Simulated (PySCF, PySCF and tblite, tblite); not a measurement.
**C5H8O: conformers and averaged spectra**

Aim: find the conformers of C5H8O (`C=CC(=O)CC`), weigh them, and average their properties.

Programs: PySCF 2.14.0 with density-fitted response routines of our own, and tblite 0.8.0. All values are computed, except where a source is named. Atoms count from 0 throughout.

## 1. The starting structure

14 atoms, charge 0, multiplicity 1; geometry from: MMFF94s geometry.

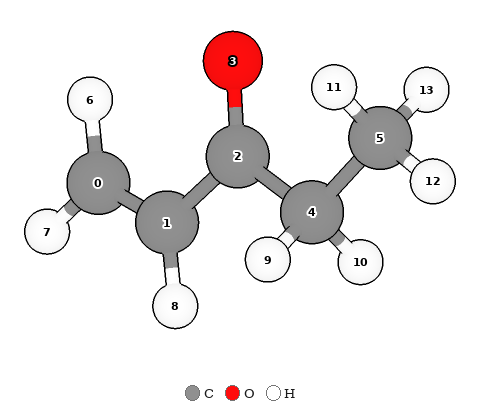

The starting geometry (carbon grey, oxygen red, hydrogen white), atoms numbered.

## 2. GFN2-xTB relaxation, conformer 1

What the job is given:

```
{"job": {"xc": "GFN2-xTB", "basis": "xTB", "kind": "relax"}, "charge": 0, "multiplicity": 1}
C     -2.688900    -0.495400    -0.234600
C     -1.470300    -0.667000     0.247100
C     -0.308400     0.150000    -0.221400
O     -0.473600     1.025500    -1.091700
C      1.024100    -0.152200     0.420400
C      2.132800     0.728900    -0.132400
H     -2.901800     0.259000    -0.999100
H     -3.524500    -1.087400     0.120800
H     -1.257100    -1.420600     1.016700
H      0.933900     0.000700     1.498700
H      1.266500    -1.203000     0.221200
H      1.922800     1.785200     0.055000
H      3.083600     0.483600     0.362200
H      2.260000     0.592300    -1.212500
```

On the command line:

```sh
> OMP_NUM_THREADS=1 python ens_run.py task.json out
```

This one command runs the whole study; its stages follow in the order run.

What it wrote:

```text
step      E/eV     max force
  0    -511.55619    2.489
  1    -511.57736    2.801
  2    -511.62596    0.288
  3    -511.62948    0.189
  4    -511.63257    0.147
  5    -511.63349    0.113
  6    -511.63527    0.115
  7    -511.63637    0.111
  8    -511.63736    0.080
  9    -511.63792    0.068
 10    -511.63844    0.058
 11    -511.63885    0.064
 12    -511.63911    0.039
 13    -511.63911    0.039
 14    -511.63919    0.024
 15    -511.63925    0.020
 16    -511.63928    0.019
 17    -511.63933    0.016
 18    -511.63934    0.019
 19    -511.63935    0.009
 20    -511.63936    0.008
 21    -511.63937    0.007
 22    -511.63938    0.008
 23    -511.63939    0.009
 24    -511.63940    0.009
 25    -511.63941    0.012
 26    -511.63943    0.011
 27    -511.63944    0.008
 28    -511.63944    0.008
 29    -511.63945    0.008
 30    -511.63946    0.009
 31    -511.63946    0.007
 32    -511.63947    0.006
 33    -511.63947    0.005
 34    -511.63948    0.006
 35    -511.63948    0.005
 36    -511.63948    0.004
 37    -511.63948    0.004
 38    -511.63948    0.004
```

Gain 0.083 eV; displacement 0.03 Å root mean square.

**GFN2-xTB relaxation, conformer 2**

What the job is given:

```
{"job": {"xc": "GFN2-xTB", "basis": "xTB", "kind": "relax"}, "charge": 0, "multiplicity": 1}
C      2.351500     0.316200    -0.035100
C      1.437400     0.241400    -1.030300
C     -0.001400    -0.047000    -0.834100
O     -0.719700    -0.081400    -1.850900
C     -0.553900    -0.260700     0.571800
C     -2.052900    -0.532700     0.565800
H      2.093400     0.189400     1.008600
H      3.389600     0.532800    -0.261900
H      1.747100     0.374500    -2.054100
H     -0.038500    -1.113600     1.018500
H     -0.356600     0.636600     1.158100
H     -2.408500    -0.685500     1.593700
H     -2.607000     0.307200     0.142500
H     -2.281100    -1.430500    -0.014700
```

What it wrote:

```text
step      E/eV     max force
  0    -511.51005    2.260
  1    -511.54084    2.490
  2    -511.58666    0.349
  3    -511.59035    0.251
  4    -511.59431    0.142
  5    -511.59583    0.114
  6    -511.59800    0.113
  7    -511.59922    0.108
  8    -511.60022    0.085
  9    -511.60069    0.074
 10    -511.60106    0.044
 11    -511.60140    0.044
 12    -511.60167    0.041
 13    -511.60183    0.046
 14    -511.60196    0.045
 15    -511.60209    0.039
 16    -511.60209    0.039
 17    -511.60215    0.035
 18    -511.60223    0.027
 19    -511.60227    0.023
 20    -511.60234    0.040
 21    -511.60241    0.033
 22    -511.60248    0.034
 23    -511.60254    0.024
 24    -511.60257    0.022
 25    -511.60261    0.020
 26    -511.60264    0.015
 27    -511.60266    0.011
 28    -511.60268    0.011
 29    -511.60270    0.013
 30    -511.60272    0.013
 31    -511.60274    0.012
 32    -511.60275    0.007
 33    -511.60276    0.006
 34    -511.60276    0.008
 35    -511.60277    0.008
 36    -511.60277    0.007
 37    -511.60278    0.006
 38    -511.60278    0.004
```

The energy fell by 0.093 eV, and the atoms moved 0.03 Å (root mean square).

GFN2-xTB relaxation, conformer 3:

What the job is given:

```
{"job": {"xc": "GFN2-xTB", "basis": "xTB", "kind": "relax"}, "charge": 0, "multiplicity": 1}
C      2.020000     0.366300     0.279000
C      1.412900    -0.005300    -0.867400
C      0.036100    -0.531200    -0.984200
O     -0.399500    -0.764500    -2.125700
C     -0.840800    -0.728900     0.244900
C     -1.595600     0.542100     0.584300
H      1.524500     0.341800     1.243600
H      3.040000     0.741300     0.264800
H      1.958900     0.048800    -1.799900
H     -1.554000    -1.534000     0.020600
H     -0.241700    -1.081800     1.079200
H     -2.210900     0.874100    -0.252400
H     -2.251700     0.374800     1.456300
H     -0.898800     1.355900     0.834600
```

What it wrote:

```text
step      E/eV     max force
  0    -511.49306    2.102
  1    -511.52487    2.305
  2    -511.56258    0.276
  3    -511.56602    0.219
  4    -511.57013    0.129
  5    -511.57153    0.124
  6    -511.57327    0.081
  7    -511.57400    0.065
  8    -511.57456    0.058
  9    -511.57487    0.054
 10    -511.57516    0.049
 11    -511.57547    0.042
 12    -511.57583    0.048
 13    -511.57623    0.063
 14    -511.57665    0.071
 15    -511.57712    0.068
 16    -511.57760    0.057
 17    -511.57797    0.047
 18    -511.57820    0.039
 19    -511.57820    0.039
 20    -511.57829    0.036
 21    -511.57851    0.034
 22    -511.57856    0.043
 23    -511.57866    0.032
 24    -511.57874    0.019
 25    -511.57880    0.025
 26    -511.57889    0.025
 27    -511.57896    0.024
 28    -511.57904    0.029
 29    -511.57912    0.029
 30    -511.57924    0.032
 31    -511.57939    0.038
 32    -511.57954    0.036
 33    -511.57971    0.041
 34    -511.57995    0.053
 35    -511.58032    0.058
 36    -511.58079    0.056
 37    -511.58131    0.065
 38    -511.58180    0.065
 39    -511.58220    0.044
 40    -511.58249    0.041
 41    -511.58268    0.032
 42    -511.58284    0.039
 43    -511.58304    0.043
 44    -511.58328    0.048
 45    -511.58349    0.036
 46    -511.58365    0.028
 47    -511.58378    0.029
 48    -511.58391    0.034
 49    -511.58405    0.035
 50    -511.58415    0.024
 51    -511.58424    0.029
 52    -511.58435    0.031
 53    -511.58448    0.034
 54    -511.58460    0.033
 55    -511.58469    0.033
 56    -511.58477    0.025
 57    -511.58488    0.030
 58    -511.58501    0.028
 59    -511.58507    0.019
 60    -511.58511    0.019
 61    -511.58517    0.026
 62    -511.58524    0.033
 63    -511.58533    0.030
 64    -511.58541    0.025
 65    -511.58548    0.023
 66    -511.58556    0.031
 67    -511.58566    0.041
 68    -511.58577    0.040
 69    -511.58591    0.034
 70    -511.58605    0.052
 71    -511.58618    0.029
 72    -511.58629    0.042
 73    -511.58638    0.032
 74    -511.58646    0.027
 75    -511.58652    0.023
 76    -511.58657    0.017
 77    -511.58662    0.018
 78    -511.58668    0.025
 79    -511.58675    0.030
 80    -511.58682    0.025
 81    -511.58689    0.019
 82    -511.58694    0.016
 83    -511.58698    0.018
 84    -511.58702    0.015
 85    -511.58704    0.010
 86    -511.58706    0.017
 87    -511.58707    0.015
 88    -511.58709    0.014
 89    -511.58712    0.014
 90    -511.58714    0.012
 91    -511.58716    0.012
 92    -511.58717    0.012
 93    -511.58719    0.011
 94    -511.58721    0.008
 95    -511.58722    0.006
 96    -511.58723    0.005
 97    -511.58723    0.005
 98    -511.58723    0.003
```

Gain 0.094 eV; displacement 0.19 Å root mean square.

## 3. DFT optimisation, start 1: PBE0-D3(BJ)/def2-SVP

What the job is given:

```
{"job": {"kind": "geom", "xc": "PBE0", "basis": "def2-SVP", "d3": "d3bj", "grid": 1, "maxiter": 40}, "charge": 0, "multiplicity": 1}
C     -2.678338    -0.501148    -0.221175
C     -1.447282    -0.658238     0.247414
C     -0.321481     0.172044    -0.244932
O     -0.473774     1.290934    -0.676072
C      1.029716    -0.507047    -0.158261
C      2.170825     0.487211     0.000412
H     -2.874371     0.243605    -0.976076
H     -3.511959    -1.091191     0.120053
H     -1.215090    -1.394427     1.004109
H      1.002380    -1.200609     0.686992
H      1.162979    -1.104995    -1.064290
H      2.029959     1.076458     0.903039
H      3.125389    -0.029709     0.061627
H      2.192246     1.169471    -0.845701
```

What it wrote:

```text
step      E/eV     max force
  0     -7348.02796   0.9003
  1     -7348.10561   0.3297
  2     -7348.12671   0.4326
  3     -7348.13290   0.4222
  4     -7348.13968   0.2049
  5     -7348.14553   0.5027
  6     -7348.14525   0.5785
  7     -7348.16022   0.2097
  8     -7348.16389   0.2901
  9     -7348.16807   0.1822
 10     -7348.16967   0.3597
 11     -7348.16331   0.4709
 12     -7348.17288   0.1669
 13     -7348.17381   0.1596
 14     -7348.17437   0.1323
 15     -7348.17479   0.0746
 16     -7348.17506   0.0475
 17     -7348.17525   0.0316
 18     -7348.17526   0.0332
 19     -7348.17518   0.0408
 20     -7348.17528   0.0311
 21     -7348.17529   0.0105
```

Wall time 1.9 min (1 thread of Arm Neoverse V1, shared host); peak memory 0.49 GiB.

Gain 0.147 eV; displacement 0.41 Å root mean square.

## 4. DFT optimisation, start 2: PBE0-D3(BJ)/def2-SVP

What the job is given:

```
{"job": {"kind": "geom", "xc": "PBE0", "basis": "def2-SVP", "d3": "d3bj", "grid": 1, "maxiter": 40}, "charge": 0, "multiplicity": 1}
C      2.317947     0.314722    -0.029332
C      1.425389     0.232575    -1.006384
C     -0.022327    -0.043104    -0.852679
O     -0.640590    -0.580368    -1.743506
C     -0.672452     0.373850     0.450399
C     -1.869008    -0.504461     0.790641
H      2.061763     0.183570     1.008615
H      3.355363     0.520490    -0.235970
H      1.727272     0.372063    -2.036796
H      0.078853     0.314766     1.241437
H     -0.981438     1.417939     0.359841
H     -2.319187    -0.191031     1.729299
H     -2.615325    -0.442623     0.002708
H     -1.559323    -1.542835     0.877439
```

What it wrote:

```text
step      E/eV     max force
  0     -7348.01501   0.9697
  1     -7348.09320   0.4777
  2     -7348.10640   0.3123
  3     -7348.10549   0.3819
  4     -7348.11278   0.5460
  5     -7348.10731   0.5235
  6     -7348.12477   0.2149
  7     -7348.12997   0.1167
  8     -7348.13583   0.1587
  9     -7348.13939   0.2935
 10     -7348.14352   0.1375
 11     -7348.14554   0.2733
 12     -7348.14772   0.1657
 13     -7348.14928   0.2075
 14     -7348.15032   0.2125
 15     -7348.15116   0.0535
 16     -7348.15158   0.0692
 17     -7348.15191   0.0353
 18     -7348.15184   0.0736
 19     -7348.15209   0.0145
```

Run time: 1.8 min. Hardware: 1 thread of Arm Neoverse V1, shared host; peak memory 0.5 GiB.

Gain 0.137 eV; displacement 0.50 Å root mean square.

## 5. DFT optimisation, start 3: PBE0-D3(BJ)/def2-SVP

What the job is given:

```
{"job": {"kind": "geom", "xc": "PBE0", "basis": "def2-SVP", "d3": "d3bj", "grid": 1, "maxiter": 40}, "charge": 0, "multiplicity": 1}
C      1.923054     0.376465     0.295319
C      1.317822     0.079076    -0.846457
C      0.033923    -0.641490    -0.998051
O     -0.294037    -1.087366    -2.075131
C     -0.855297    -0.768981     0.220225
C     -1.474223     0.584476     0.574494
H      1.515363     0.119888     1.258719
H      2.872436     0.886500     0.308593
H      1.783074     0.329065    -1.791723
H     -1.647317    -1.481971    -0.014291
H     -0.279540    -1.150701     1.063869
H     -2.056911     0.960370    -0.263290
H     -2.134115     0.479262     1.432482
H     -0.704909     1.314934     0.813076
```

What it wrote:

```text
step      E/eV     max force
  0     -7348.02667   0.6312
  1     -7348.07410   0.4534
  2     -7348.07270   0.3370
  3     -7348.07735   0.1178
  4     -7348.07762   0.1306
  5     -7348.07833   0.0232
```

Run time: 34 s. Hardware: 1 thread of Arm Neoverse V1, shared host; peak memory 0.5 GiB.

Relaxing gained 0.052 eV and moved the atoms by 0.12 Å on average (rms).

## 6. Shieldings, conformer 1: PBE0/pcSseg-1 in chloroform

What the job is given:

```
{"job": {"xc": "PBE0", "basis": "pcSseg-1", "solvent": "chloroform", "kind": "nmr", "pop": true}, "charge": 0, "multiplicity": 1}
C     -2.718486    -0.417869    -0.195955
C     -1.463462    -0.832880    -0.007643
C     -0.314585     0.108664    -0.160541
O     -0.478312     1.272813    -0.452853
C      1.060067    -0.475441     0.071107
C      2.183578     0.522272    -0.113864
H     -2.899758     0.627614    -0.464415
H     -3.575221    -1.087547    -0.090879
H     -1.242767    -1.871085     0.261370
H      1.063505    -0.912300     1.087080
H      1.167733    -1.344128    -0.604432
H      2.068626     1.372497     0.573768
H      3.162703     0.056214     0.068037
H      2.177578     0.933535    -1.133641
```

What it wrote:

```text
coarse grid: 11480 points
cycle   1  E = -270.0365152184  dE =  6.464e-01  |g| = 7.722e-01  |ddm| = 3.240e+00
cycle   2  E = -269.7414191575  dE =  2.951e-01  |g| = 1.464e+00  |ddm| = 2.160e+00
cycle   3  E = -270.1512502279  dE = -4.098e-01  |g| = 1.492e-01  |ddm| = 1.647e+00
cycle   4  E = -270.1563275056  dE = -5.077e-03  |g| = 4.402e-02  |ddm| = 1.450e-01
cycle   5  E = -270.1567692224  dE = -4.417e-04  |g| = 9.441e-03  |ddm| = 3.800e-02
cycle   6  E = -270.1567877896  dE = -1.857e-05  |g| = 3.444e-03  |ddm| = 8.072e-03
cycle   7  E = -270.1567903255  dE = -2.536e-06  |g| = 1.267e-03  |ddm| = 2.994e-03
final grid: 110224 points
cycle   8  E = -270.2032691695  dE = -1.464e-05  |g| = 1.192e-02  |ddm| = 2.703e-02
cycle   9  E = -270.2032115885  dE =  5.758e-05  |g| = 2.121e-02  |ddm| = 2.575e-02
cycle  10  E = -270.2032978952  dE = -8.631e-05  |g| = 2.223e-03  |ddm| = 1.757e-02
cycle  11  E = -270.2032989297  dE = -1.035e-06  |g| = 2.230e-04  |ddm| = 1.638e-03
cycle  12  E = -270.2032989373  dE = -7.519e-09  |g| = 1.473e-04  |ddm| = 3.026e-04
cycle  13  E = -270.2032989426  dE = -5.340e-09  |g| = 2.688e-05  |ddm| = 1.194e-04
cycle  14  E = -270.2032989428  dE = -1.740e-10  |g| = 5.527e-06  |ddm| = 2.303e-05
converged SCF energy = -270.2032989428

GIAO shielding tensors (ppm)
atom      isotropic    diamagn.    paramagn.     s11        s22        s33       span
  0 C       45.562     253.777    -208.214    -74.770     35.533    175.924    250.694
  1 C       43.906     258.845    -214.939    -72.532     61.358    142.891    215.423
  2 C      -20.057     250.514    -270.571   -110.249    -50.819    100.898    211.147
  3 O     -246.566     404.160    -650.725   -794.697   -357.442    412.443   1207.140
  4 C      144.500     253.564    -109.064    123.587    135.920    173.993     50.406
  5 C      176.050     245.212     -69.162    172.933    173.263    181.954      9.021
  6 H       24.278      30.621      -6.343     21.556     23.250     28.030      6.473
  7 H       25.076      27.423      -2.347     22.826     24.665     27.737      4.911
  8 H       24.598      31.822      -7.224     21.082     23.555     29.157      8.075
  9 H       28.713      31.449      -2.736     24.624     28.647     32.867      8.243
 10 H       28.705      31.223      -2.519     24.597     28.655     32.861      8.265
 11 H       30.118      29.394       0.724     26.274     27.863     36.217      9.943
 12 H       30.329      27.340       2.989     25.746     28.150     37.091     11.346
 13 H       30.152      29.194       0.957     26.337     27.851     36.268      9.931
```

It took 13 s on 1 thread of Arm Neoverse V1, shared host; peak memory 0.81 GiB.

This run: HOMO -7.44 eV, LUMO -1.57 eV; dipole 3.31 D.

## 7. Single-point energy, conformer 1: B3LYP/def2-TZVP in chloroform

The job, as its differences from that of step 6:

```diff
@@ -1,2 +1,2 @@
-{"job": {"xc": "PBE0", "basis": "pcSseg-1", "solvent": "chloroform", "kind": "nmr", "pop": true}, "charge": 0, "multiplicity": 1}
+{"job": {"xc": "B3LYP", "basis": "def2-TZVP", "solvent": "chloroform", "kind": "sp"}, "charge": 0, "multiplicity": 1}
 C     -2.718486    -0.417869    -0.195955
```

What it wrote:

```text
coarse grid: 11480 points
cycle   1  E = -270.5232951167  dE =  6.160e-01  |g| = 8.701e-01  |ddm| = 2.749e+00
cycle   2  E = -270.0733045378  dE =  4.500e-01  |g| = 1.745e+00  |ddm| = 3.812e+00
cycle   3  E = -270.6613253834  dE = -5.880e-01  |g| = 2.158e-01  |ddm| = 3.285e+00
cycle   4  E = -270.6715081375  dE = -1.018e-02  |g| = 6.384e-02  |ddm| = 1.728e-01
cycle   5  E = -270.6724387597  dE = -9.306e-04  |g| = 1.124e-02  |ddm| = 4.322e-02
cycle   6  E = -270.6724652623  dE = -2.650e-05  |g| = 3.730e-03  |ddm| = 9.705e-03
cycle   7  E = -270.6724684029  dE = -3.141e-06  |g| = 7.435e-04  |ddm| = 4.234e-03
final grid: 110224 points
cycle   8  E = -270.6659296650  dE = -5.618e-05  |g| = 6.596e-03  |ddm| = 8.383e-02
cycle   9  E = -270.6659164735  dE =  1.319e-05  |g| = 1.045e-02  |ddm| = 1.083e-02
cycle  10  E = -270.6659386723  dE = -2.220e-05  |g| = 2.244e-03  |ddm| = 8.145e-03
cycle  11  E = -270.6659395725  dE = -9.002e-07  |g| = 2.218e-04  |ddm| = 2.130e-03
cycle  12  E = -270.6659395792  dE = -6.629e-09  |g| = 1.401e-04  |ddm| = 2.234e-04
cycle  13  E = -270.6659395838  dE = -4.679e-09  |g| = 3.451e-05  |ddm| = 1.192e-04
cycle  14  E = -270.6659395841  dE = -2.693e-10  |g| = 1.053e-05  |ddm| = 2.466e-05
converged SCF energy = -270.6659395841
```

It took 13 s on 1 thread of Arm Neoverse V1, shared host; peak memory 0.9 GiB.

This run: HOMO -7.14 eV, LUMO -1.81 eV; dipole 3.39 D.

## 8. Shieldings, conformer 2: PBE0/pcSseg-1 in chloroform

What the job is given:

```
{"job": {"xc": "PBE0", "basis": "pcSseg-1", "solvent": "chloroform", "kind": "nmr", "pop": false}, "charge": 0, "multiplicity": 1}
C      2.295145     0.708874    -0.143959
C      1.466405     0.129155    -1.017860
C      0.049553    -0.242529    -0.758633
O     -0.597087    -0.768093    -1.639273
C     -0.550700     0.044000     0.602659
C     -1.998581    -0.390208     0.712767
H      1.983072     0.967681     0.872015
H      3.326612     0.948796    -0.414999
H      1.799539    -0.121074    -2.030265
H      0.073901    -0.457743     1.361967
H     -0.439493     1.123572     0.805526
H     -2.404584    -0.156065     1.707305
H     -2.619136     0.110976    -0.043844
H     -2.097707    -1.471789     0.542305
```

What it wrote:

```text
coarse grid: 11480 points
cycle   1  E = -270.0365440298  dE =  6.446e-01  |g| = 7.669e-01  |ddm| = 3.272e+00
cycle   2  E = -269.7529374370  dE =  2.836e-01  |g| = 1.440e+00  |ddm| = 2.023e+00
cycle   3  E = -270.1499304743  dE = -3.970e-01  |g| = 1.490e-01  |ddm| = 1.536e+00
cycle   4  E = -270.1550227076  dE = -5.092e-03  |g| = 4.370e-02  |ddm| = 1.442e-01
cycle   5  E = -270.1554556300  dE = -4.329e-04  |g| = 8.939e-03  |ddm| = 3.901e-02
cycle   6  E = -270.1554729069  dE = -1.728e-05  |g| = 3.062e-03  |ddm| = 8.800e-03
cycle   7  E = -270.1554747715  dE = -1.865e-06  |g| = 1.102e-03  |ddm| = 3.441e-03
final grid: 110224 points
cycle   8  E = -270.2027075263  dE = -2.720e-05  |g| = 1.198e-02  |ddm| = 3.381e-02
cycle   9  E = -270.2026475786  dE =  5.995e-05  |g| = 2.152e-02  |ddm| = 2.479e-02
cycle  10  E = -270.2027366460  dE = -8.907e-05  |g| = 2.292e-03  |ddm| = 1.687e-02
cycle  11  E = -270.2027377520  dE = -1.106e-06  |g| = 1.571e-04  |ddm| = 1.704e-03
cycle  12  E = -270.2027377564  dE = -4.412e-09  |g| = 8.465e-05  |ddm| = 2.254e-04
cycle  13  E = -270.2027377582  dE = -1.771e-09  |g| = 1.671e-05  |ddm| = 7.753e-05
cycle  14  E = -270.2027377582  dE = -5.389e-11  |g| = 8.723e-06  |ddm| = 2.087e-05
converged SCF energy = -270.2027377582

GIAO shielding tensors (ppm)
atom      isotropic    diamagn.    paramagn.     s11        s22        s33       span
  0 C       44.719     257.196    -212.476    -81.528     46.439    169.247    250.775
  1 C       38.070     255.882    -217.813    -66.843     51.299    129.754    196.596
  2 C      -22.439     251.023    -273.462   -108.861    -58.498    100.041    208.901
  3 O     -307.748     403.034    -710.782   -911.727   -374.021    362.504   1274.231
  4 C      152.626     253.580    -100.954    131.042    152.183    174.651     43.608
  5 C      176.427     244.674     -68.247    173.501    174.087    181.693      8.191
  6 H       24.625      32.135      -7.510     21.817     23.893     28.165      6.348
  7 H       24.695      27.294      -2.599     22.507     24.358     27.220      4.713
  8 H       24.916      30.219      -5.303     23.120     23.514     28.113      4.993
  9 H       28.549      32.384      -3.835     23.792     28.933     32.923      9.132
 10 H       28.534      32.352      -3.818     23.775     28.917     32.912      9.137
 11 H       30.313      27.821       2.492     25.671     28.235     37.034     11.363
 12 H       30.167      29.107       1.060     26.292     27.747     36.462     10.171
 13 H       30.186      29.108       1.079     26.330     27.705     36.524     10.193
```

Wall time 12 s (1 thread of Arm Neoverse V1, shared host); peak memory 0.81 GiB.

This run: HOMO -7.44 eV, LUMO -1.61 eV; dipole 3.98 D.

(Continued in part 2 of 3.)
